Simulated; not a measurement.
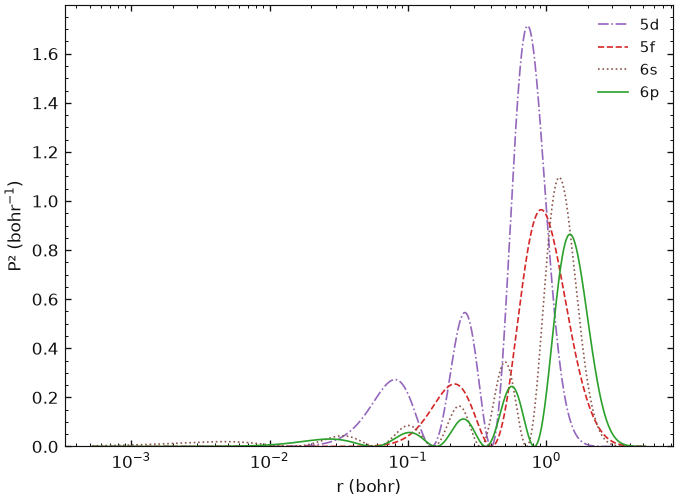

Cm³⁺ (Z = 96, 93 electrons) in the configuration [Rn] 5f7 (both spins equally filled). All numbers are computed, not measured: scalar-relativistic Kohn-Sham, r2SCAN, spin-polarised, spherical densities, finite nucleus (the in-house radial solver).

The plot shows the radial probability densities P² of 6s, 5d, 5f and 6p.

> Describe it and give its main numbers.

5d: outer maximum at 0.731 bohr, ⟨r⟩ = 0.805 bohr, 2 nodes, eigenvalue −147.3 eV; 5f: outer maximum at 0.915 bohr, ⟨r⟩ = 1.20 bohr, 1 node, eigenvalue −30.5 eV; 6s: outer maximum at 1.24 bohr, ⟨r⟩ = 1.35 bohr, 5 nodes, eigenvalue −81.1 eV; 6p: outer maximum at 1.48 bohr, ⟨r⟩ = 1.65 bohr, 4 nodes, eigenvalue −50.4 eV.

The run behind this took 0.68 s of wall time on one thread (processor not recorded).
